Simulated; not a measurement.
# Liquid methanol at 298 K: density of states

Liquid methanol at 298 K. The cell, 180 atoms, is a snapshot of molecular dynamics with a classical force field. Calculated with the PBE functional (a plane-wave cutoff of 420 eV and the Γ point alone). The curves show what each element contributes.

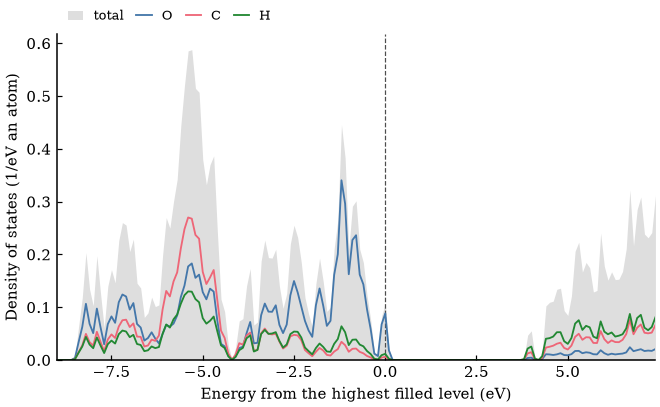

The gap between the highest filled and the lowest empty level is 4.0 eV. Only the Γ point was run; other k-points may narrow this a little. The uppermost 1.5 eV of filled states are mostly O p (about 80 %), then H s (15 %). In the first eV above the gap, H s has the largest share (about 40 %). Above the gap the curves fall short of the total, since atomic orbitals describe the empty states only in part. Gaps from PBE are as a rule too small. Another cell of the same composition would give somewhat different levels, above all at the edges of the gap, where single levels can stand apart from the rest.

The run (SCF and DOS, PBE+D4, H4CO, 180 atoms, k-mesh 1×1×1, cutoff 420 eV) took 44 s on 4 threads of Arm Neoverse V2, shared host.
